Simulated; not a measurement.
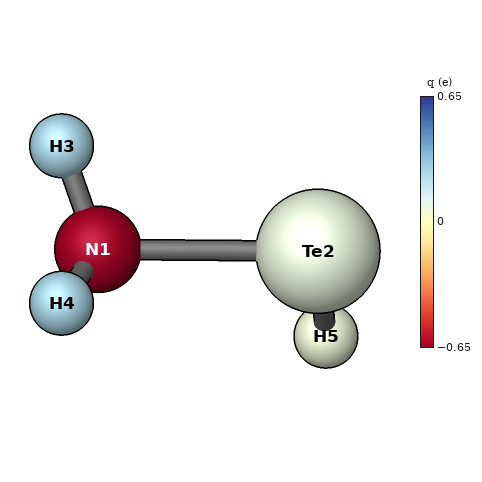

Atoms are coloured by their Mulliken charges. Computed geometry: PBE0-D4/def2-TZVP optimisation. No frequency run is at hand to confirm it as a minimum. Level of theory: RKS PBE0-D4/def2-TZVP, core potentials on Te.

List the Mulliken charges.

```
atom  value (e)
  N1      −0.64
 Te2       0.07
  H3       0.25
  H4       0.25
  H5       0.06
```

Mulliken values depend strongly on the basis set and can even reverse the polarity of a bond.

The PBE0-D4/def2-TZVP relaxation behind this (5 atoms in its input) needed 12 s of wall time on 2 threads of Arm Neoverse V1. The host was shared with other jobs. The program was a development build.
